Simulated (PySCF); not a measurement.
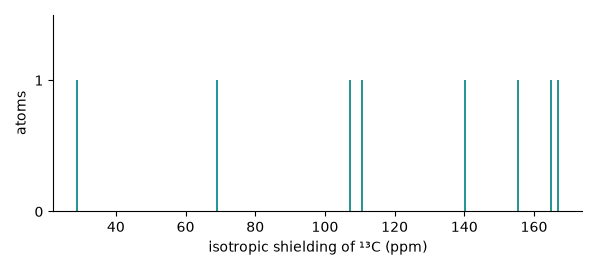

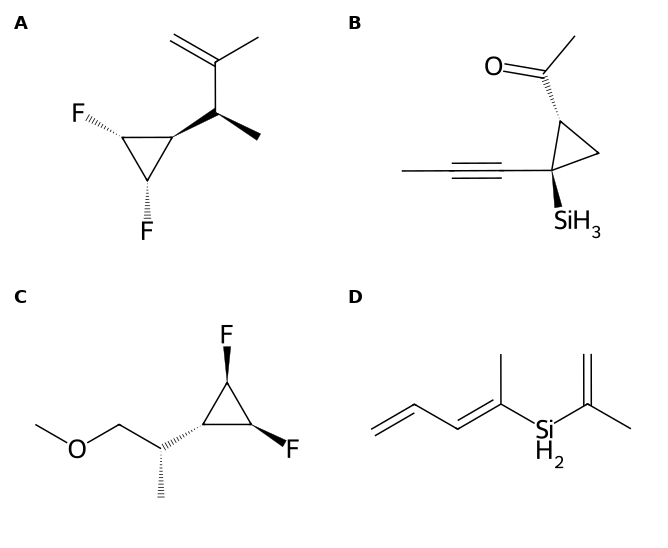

The sticks are computed shieldings of one of the molecules, for one fixed geometry (GFN2-xTB) with near-equal lines merged to their mean. Low shielding means a high chemical shift. Method: GIAO PBE0/pcSseg-1 NMR shielding, non-relativistic, gas phase (PySCF 2.14.0).

### Which molecule gives this pattern?

A, `C=C(C)[C@@H](C)[C@H]1[C@H](F)[C@@H]1F`. Its 8 C atoms give lines at 28.9, 69.2, 107.1, 110.6, 140.2, 155.5, 164.9, 167.0 ppm.

The geometry is semi-empirical. Around Si such bond lengths and angles can be off by a tenth of an ångström or more and by several degrees, and values that hang on the shape move with them.

Timing: 4 timed runs behind this (PBE0/pcSseg-1 NMR shielding; inputs of 22 to 23 atoms) took 85 s to 1.7 min of wall time each, on one thread of Arm Neoverse N1. The hosts were shared with other jobs, which can slow a run.
